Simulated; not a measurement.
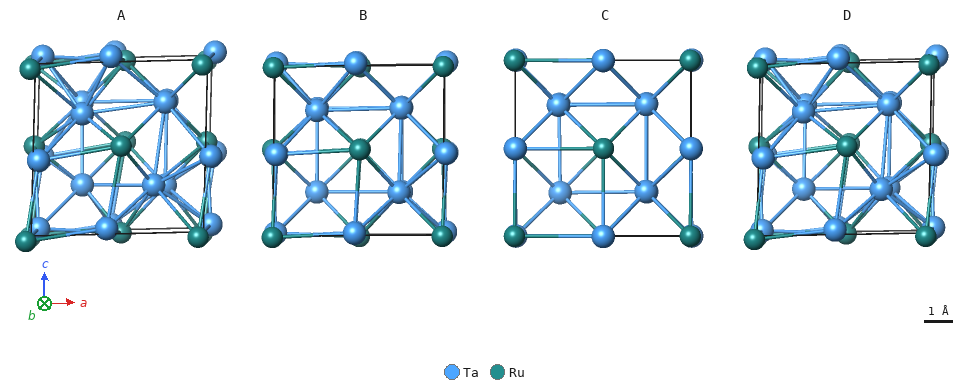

4 geometries from one relaxation of crystalline Ta₅Ru₂ (a generated structure, set up in P1) (coarse preliminary run), in shuffled order. Style: ball-and-stick. Shown: the cell of the calculation, along the b axis.

Case: 2 of 12 Ta atoms taken out at random.

Level of theory: DFT PBE, scalar-relativistic, plane waves, PAW. Settings: plane-wave cutoff 420 eV; k-point mesh 2 × 2 × 2; occupations gaussian; smearing width 0.1 eV; mesh shifted by (0.5, 0.5, 0.5); no spin polarisation; cell and atoms relaxed; force threshold 0.04 eV/Å; at most 50 steps.

### Put them in the order of the run, from the start to the converged end.

C, B, D, A. They are steps 0, 1, 2, 8, at +2.139 eV per cell of the calculation, +1.644 eV per cell of the calculation, +0.492 eV per cell of the calculation relative to the last. The largest moves relative to the cell, 0.49 Å, are those of Ta atoms. Largest moves by element: Ta 0.49 Å, Ru 0.32 Å. The volume changes by −6.2 %, with a 6.464 → 6.336 Å (−2.0 %), b = c 6.464 → 6.334 Å (−2.0 %), α 90.0° → 87.1°, β 90.0° → 87.1°, γ 90.0° → 87.1°. Some distances before and after: Ta–Ta 2.784 → 3.149 Å, Ru–Ta 2.806 → 3.167 Å, Ru–Ta 2.860 → 3.176 Å, Ta–Ta 2.831 → 3.147 Å. The space group (tolerance 0.01 Å) goes from P1 (No. 1) to R3m (No. 160). The energy falls by 2.139 eV per cell of the calculation in 5 accepted moves (8 points after the start). The largest force component goes from 1.1 to 0.025 eV/Å. The pressure goes from −7.49 to −0.01 GPa. The line search rejected the trial steps at points 4, 6 of the run. At 1 point the geometry stayed and the basis and grid were re-selected for the new cell (energy shift of 4.2 meV per cell of the calculation at most each time).

Limits of the set-up: the k-point mesh is coarse for a cell with partly filled bands.

Run time: the PBE cell relaxation behind this (14 atoms in its input) took 40 s of wall time on 4 threads of Intel Xeon Platinum 8259CL (Skylake/Cascade Lake), with a peak memory of 0.94 GiB. The command was `dft run input.yaml --threads 4 --pin off --max-ram 9216MiB --backend cpu --events-out ev --progress --plain --runs-dir out`. The host was shared, so the time is rough. The program was a development build.
